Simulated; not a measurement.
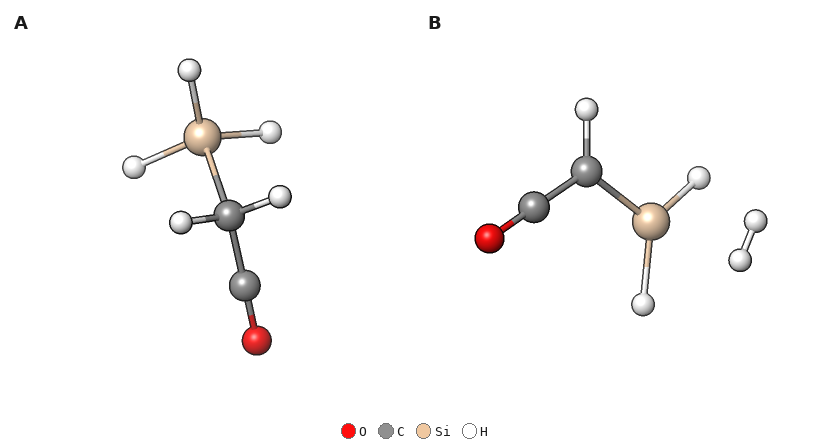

2 stationary structures of one formula. Charge +1, singlet. Geometries: PBE0-D4/def2-TZVP. Electronic energies: RHF-CCSD(T) (frozen core)/def2-TZVPP, without zero-point energy. No frequency run is at hand to confirm each as a minimum. Each is one conformer, not always the lowest.

> Which structure is the most stable?

A is lowest; B lies 140.3 kJ/mol above it.

Give E(B) − E(A) in kJ/mol at these levels too: PBE0-D4/def2-TZVPP; ωB97M-V/def2-TZVPP; PBE0-D4/def2-TZVP; PBE-D4/def2-TZVPP; B3LYP-D4/def2-TZVPP; r2SCAN-D4/def2-TZVPP; RHF-CCSD(T) (frozen core)/def2-TZVPP.

| level | E(B) − E(A) (kJ/mol) |
| --- | --- |
| PBE0-D4/def2-TZVPP | +129.4 |
| ωB97M-V/def2-TZVPP | +130.8 |
| PBE0-D4/def2-TZVP | +129.4 |
| PBE-D4/def2-TZVPP | +116.6 |
| B3LYP-D4/def2-TZVPP | +121.5 |
| r2SCAN-D4/def2-TZVPP | +125.5 |
| RHF-CCSD(T) (frozen core)/def2-TZVPP | +140.3 |

Timing: 14 timed runs behind this (inputs of 9 atoms) needed 2 to 63 s of wall time each (median 4.2 s), on 2 threads of Arm Neoverse V1. The hosts were shared, and the program was a development build.
